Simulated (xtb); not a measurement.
# GFN1-xTB (GBSA thf, surface grid tight) run of [B9SbH9]− ([closo-1-SbB9 (no H on Sb)]-)

Aim: a structure relaxation of [B9SbH9]− ([closo-1-SbB9 (no H on Sb)]-). 

The results are computed with xtb 6.7.1 later snapshot.

3 further runs of the same task are left out: 3 set aside as unsound or not needed.

### 1 The molecule

[B9SbH9]− has 19 atoms, charge -1, and is taken as a singlet. The shape was relaxed beforehand at GFN1-xTB. The run starts from this shape.

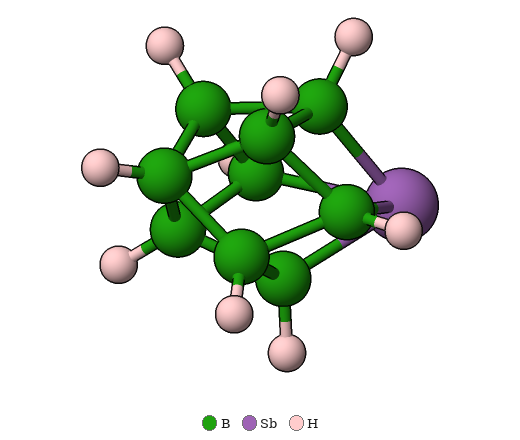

Viewed from a chosen angle; boron green, antimony purple, hydrogen pink.

### 2 A geometry optimisation at GFN1-xTB (GBSA thf, surface grid tight)

File input.inp:

```
$chrg -1
$spin 0
$gbsa
   gbsagrid=tight
$end
```

File struc.tmol:

```
$coord
      0.371274491705      1.335185993354     -2.741047743770  b
     -0.475058250470      1.912686297040      2.355827073265  b
      2.511483814150      1.754610706715      0.218263367394  b
      2.124902540835     -1.235805296460     -1.361642159099  b
     -1.461022855993     -1.418560709973     -1.936364565382  b
      1.532945832296     -0.831933029105      2.203269483224  b
     -0.163310131690      5.107457283332     -0.605713914726  sb
     -2.052922872748     -1.014707339879      1.628622665986  b
      0.100590121614     -3.147471141393      0.373258704136  b
     -2.615305367437      1.493280480941     -0.603389551593  b
      0.703034810145      1.751001329817     -4.943145596796  h
     -0.848732694353      2.809909363751      4.402154801838  h
      4.627202286020      2.520044273495      0.482843922103  h
      3.856477486091     -2.125734020330     -2.487956723899  h
     -2.658050972376     -2.457740003166     -3.532049305016  h
      2.781147732134     -1.392010057922      3.988569342203  h
     -3.733475212639     -1.724034938019      2.944514555608  h
      0.171851693773     -5.377045612271      0.637593594449  h
     -4.772994656535      2.040904214596     -1.023664641710  h
$end
```

Started as:

```
$ xtb struc.tmol --gbsa thf --opt --gfn 1 --input input.inp -P 1 > struc.out
```

The log of the run:

```text
* xtb version 6.7.1
[...]
      * Solvation model:               GBSA
        Solvent                        thf
[...]
        Solvent mass                       7.2106E+01 g/mol
[...]
          :  # basis functions                  64          :
[...]
          :  # electrons                        42          :
[...]
          :  Hamiltonian                  GFN1-xTB          :
[...]
          :  net charge                         -1          :
          :  unpaired electrons                  0          :
[...]
   *** convergence criteria satisfied after 11 iterations ***
[...]
   *** GEOMETRY OPTIMIZATION CONVERGED AFTER 8 ITERATIONS ***
[...]
   *** convergence criteria satisfied after 3 iterations ***
[...]
         ::                     SUMMARY                     ::
         :::::::::::::::::::::::::::::::::::::::::::::::::::::
         :: total energy             -20.279279326192 Eh    ::
         :: w/o Gsasa/hb/shift       -20.270677722907 Eh    ::
         :: gradient norm              0.000657778729 Eh/a0 ::
         :: HOMO-LUMO gap              3.623171635847 eV    ::
         ::.................................................::
         :: SCC energy               -20.475448553874 Eh    ::
         :: -> electrostatic           0.096846298002 Eh    ::
         :: -> Gsolv                  -0.046729033206 Eh    ::
         ::    -> Gelec               -0.038127429921 Eh    ::
         ::    -> Gsasa               -0.011241227779 Eh    ::
         ::    -> Ghb                 -0.000209084415 Eh    ::
         ::    -> Gshift               0.002848708909 Eh    ::
         :: repulsion energy           0.208584236177 Eh    ::
         :: dispersion energy         -0.012415008495 Eh    ::
         :: halogen bond corr.         0.000000000000 Eh    ::
[...]
        21        2.0000           -0.2861371              -7.7862 (HOMO)
        22                         -0.1529880              -4.1630 (LUMO)
[...]
     #   Z sym  total        # sym  WBO       # sym  WBO       # sym  WBO
 ---------------------------------------------------------------------------
     1   5      3.653 --    11      0.904     7      0.633     5      0.556
                             4      0.556     3      0.441    10      0.441
     2   5      3.653 --    12      0.904     7      0.633     8      0.557
                             6      0.556     3      0.441    10      0.441
     3   5      3.653 --    13      0.904     7      0.633     6      0.556
                             4      0.556     1      0.441     2      0.441
     4   5      3.646 --    14      0.923     9      0.642     1      0.556
                             3      0.556     6      0.411     5      0.411
     5   5      3.646 --    15      0.923     9      0.642    10      0.556
                             1      0.556     4      0.411     8      0.411
     6   5      3.646 --    16      0.923     9      0.642     2      0.556
                             3      0.556     4      0.411     8      0.411
     7  51      2.957 --    10      0.633     2      0.633     3      0.633
[...]
          | TOTAL ENERGY              -20.279279326192 Eh   |
          | GRADIENT NORM               0.000657778729 Eh/α |
          | HOMO-LUMO GAP               3.623171635847 eV   |
           -------------------------------------------------
[...]
```

Standard error:

```text
normal termination of xtb
```

Wall time 0.35 s (1 thread of Arm Neoverse N1, shared host).

The path in brief:

```tsv
step	energy from the first frame kept (eV)
0	0.0000
1	-0.0258
2	-0.0298
3	-0.0297
4	-0.0302
5	-0.0302
6	-0.0301
7	-0.0302
```

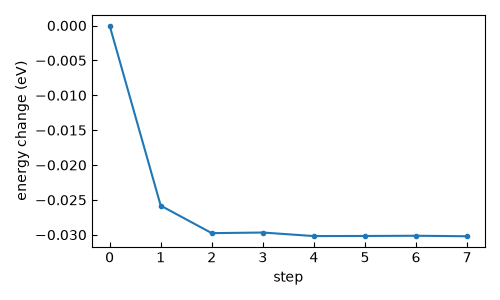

Energy along the run.

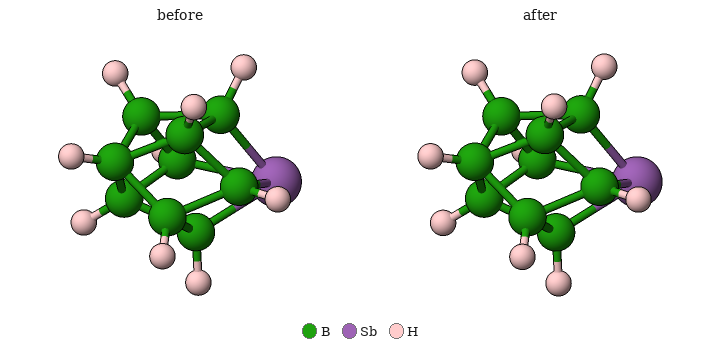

Before and after, at one scale.

After the run. Some bond lengths: B1–B4 1.808 Å, B3–B4 1.808 Å, B1–B5 1.808 Å, B2–B6 1.808 Å, B3–B6 1.808 Å, B1–Sb7 2.325 Å, B2–Sb7 2.325 Å, B3–Sb7 2.325 Å, B2–B8 1.808 Å, B4–B9 1.741 Å, B5–B9 1.741 Å, B6–B9 1.741 Å, B8–B9 1.741 Å, B5–B10 1.808 Å, Sb7–B10 2.325 Å, B8–B10 1.808 Å. Some angles: B1–B4–B3 65.5°, B1–B4–B9 109.8°, B3–B4–B9 109.8°, B4–B1–B5 64.4°, B4–B1–Sb7 121.1°, B5–B1–Sb7 121.1°, B4–B3–B6 64.4°, B4–B3–Sb7 121.1°, B6–B3–Sb7 121.1°, B1–B5–B9 109.8°.

### 3 What came out

At GFN1-xTB (GBSA thf, surface grid tight):

| quantity | value |
| --- | --- |
| total energy at the end | -20.27928 Eh |
| HOMO energy | -7.79 eV |
| LUMO energy | -4.16 eV |
| HOMO–LUMO gap | 3.62 eV |
| dispersion energy | -32.60 kJ/mol |
| solvent term in the energy | -122.7 kJ/mol |

**Reading.** At the final geometry: Some bond lengths: B1–B4 1.808 Å, B3–B4 1.808 Å, B1–B5 1.808 Å, B2–B6 1.808 Å, B3–B6 1.808 Å, B1–Sb7 2.325 Å, B2–Sb7 2.325 Å, B3–Sb7 2.325 Å, B2–B8 1.808 Å, B4–B9 1.741 Å, B5–B9 1.741 Å, B6–B9 1.741 Å, B8–B9 1.741 Å, B5–B10 1.808 Å, Sb7–B10 2.325 Å, B8–B10 1.808 Å. Some angles: B1–B4–B3 65.5°, B1–B4–B9 109.8°, B3–B4–B9 109.8°, B4–B1–B5 64.4°, B4–B1–Sb7 121.1°, B5–B1–Sb7 121.1°, B4–B3–B6 64.4°, B4–B3–Sb7 121.1°, B6–B3–Sb7 121.1°, B1–B5–B9 109.8°. The optimisation took 8 steps and changed the energy by -0.030 eV. Mulliken charges run from -0.17 on H14 to +0.08 on Sb7.
